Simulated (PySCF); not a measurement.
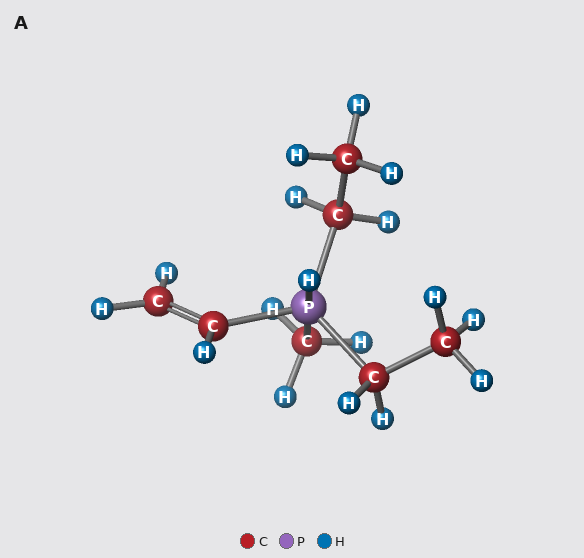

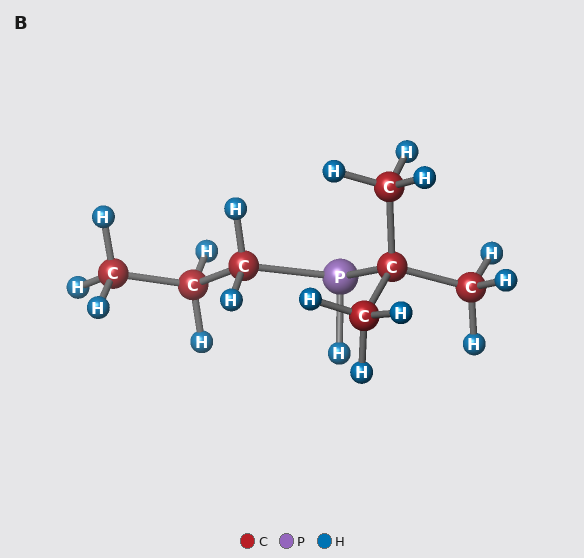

2 stationary structures of one formula. Geometries: GFN2-xTB. Electronic energies: PBE0/pcSseg-1 (PySCF 2.14.0), without zero-point energy. No frequency run is at hand to confirm each as a minimum. Each is one conformer, not always the lowest.

> Which structure is the most stable?

B is lowest; A lies 61.5 kcal/mol above it. A is `C=C[PH](C)(CC)CC`, B is `CCCPC(C)(C)C`.

The geometry is semi-empirical. Around P such bond lengths and angles can be off by a tenth of an ångström or more and by several degrees, and values that hang on the shape move with them.

Time and hardware: of two timed runs behind this (PBE0/pcSseg-1 NMR shielding), the shorter took 45 s of wall time and the longer 80 s, on one thread of Arm Neoverse N1 or Arm Neoverse V1. Shared hosts.
